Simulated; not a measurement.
Consider linear Pb chain, one atom moved sideways, not relaxed.

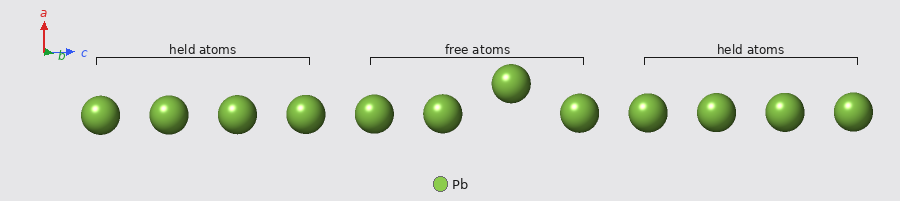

The structure (lead green).

The cell holds 12 atoms: 12 Pb. Its edges and angles: a = 7.500 Å, b = 7.500 Å, c = 33.489 Å, α = 90.0°, β = 90.0°, γ = 90.0°. Regions: held atoms, 8 atoms (8 Pb); free atoms, 4 atoms (4 Pb). Vacuum lies along a and b. The structure's axis is c.

```xyz
12
Lattice="7.5000 0.0000 0.0000 0.0000 7.5000 0.0000 0.0000 0.0000 33.4894" Properties=species:S:1:pos:R:3
Pb    3.7500    3.7500    0.0000
Pb    3.7500    3.7500    2.7908
Pb    3.7500    3.7500    5.5816
Pb    3.7500    3.7500    8.3723
Pb    3.7500    3.7500   11.1631
Pb    3.7500    3.7500   13.9539
Pb    4.9500    3.7500   16.7447
Pb    3.7500    3.7500   19.5355
Pb    3.7500    3.7500   22.3262
Pb    3.7500    3.7500   25.1170
Pb    3.7500    3.7500   27.9078
Pb    3.7500    3.7500   30.6986
```

Method: DFT LDA, plane waves, PAW; transmission of a junction in a chain. Run with cutoff 420 eV, 1×1×4 k-mesh, smearing width 0.05 eV, defect one atom moved sideways, not relaxed, PAW set soft 2. Spin-orbit coupling is left out.

Question: Predict the transmission against energy.

Each channel passes at most one electron wave, so a value between whole numbers means that at least one channel is partly reflected. The transmission at the Fermi level comes to 2.67.

Transmission, one spin against energy, zero at the Fermi level:

```csv
energy (eV),"transmission, one spin"
-2.0000,0.518
-1.7550,0.550
-1.5100,0.564
-1.2650,0.573
-0.9850,0.601
-0.7400,1.52
-0.4950,2.15
-0.2500,2.50
-0.0050,2.67
0.2400,2.75
0.4850,2.78
0.7650,2.73
1.0100,2.61
1.2550,2.44
1.5000,2.23
1.7450,2.08
```

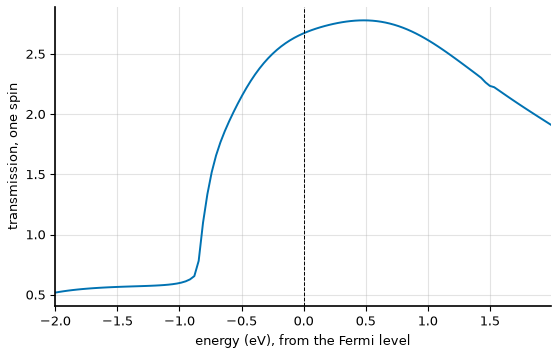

Transmission, one spin against energy.

The run (SCF, transmission and DOS, LDA, Pb, 12 atoms, k-mesh 1×1×4, cutoff 420 eV) took 43 s on 4 threads of Arm Neoverse V1, shared host.

[Logs are printed without paths, hosts, clocks, repeated set-up lines and the standing remarks that a program may print on its own settings, such as how far it seeks lower states.]

[Hosts, paths, dates, database ids (printed as entryN), source tags and the programs' standing remarks are cut or masked in the printed files.]
